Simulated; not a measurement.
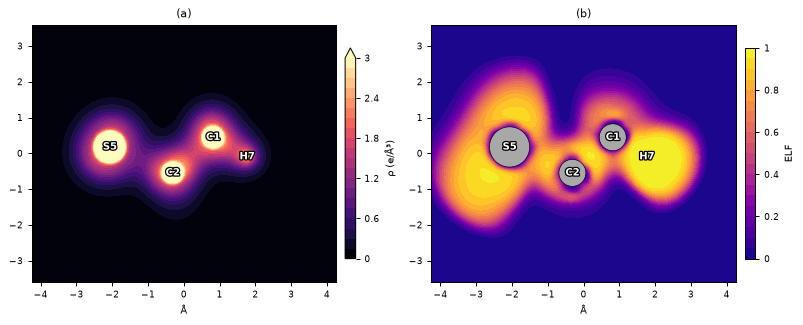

Figure. C₂H₄F₂S. (a) total electron density; (b) ELF on the plane of atoms C1, C2 and S5. Grey discs cover the atomic cores in the ELF map.

Level of theory: RKS B3LYP/6-31G.

```xyz
9

C    -0.5156   -0.8162   -0.2713
C     0.5670    0.2200   -0.1462
F     1.5112   -0.2039    0.8129
F     1.2449    0.3491   -1.3716
S    -0.0024    1.9776    0.2925
H    -1.0500   -0.9286    0.6745
H    -0.0586   -1.7741   -0.5370
H    -1.2234   -0.5251   -1.0489
H    -0.3846    1.6549    1.5780
```

Read the bonding off the picture.

Answer. The plane passes through C, S and H nuclei.
C–C (1.50 Å): ρ is about 1.7 e/Å³ halfway; the ELF peaks at about 0.95 between the atoms: a shared electron pair.
C–S (1.90 Å): ρ at the midpoint is about 0.95 e/Å³; the ELF peaks at about 0.90 between the atoms, as expected for a shared electron pair.
C–H (1.09 Å): the density is about 1.9 e/Å³ at the midpoint; the ELF climbs to about 1 towards the hydrogen, as it does in any bond to H; an ordinary covalent bond to hydrogen.
The ELF also peaks beside S5, away from the bonds: lone-pair regions.

Run time: the B3LYP/6-31G relaxation behind this (9 atoms in its input) took 8.8 s of wall time on one thread (processor not recorded). Command: `dft run input.yaml --threads 1 --pin off --max-ram 2048MiB --backend cpu --events-out ev --progress --plain --runs-dir out`. The program was a development build.
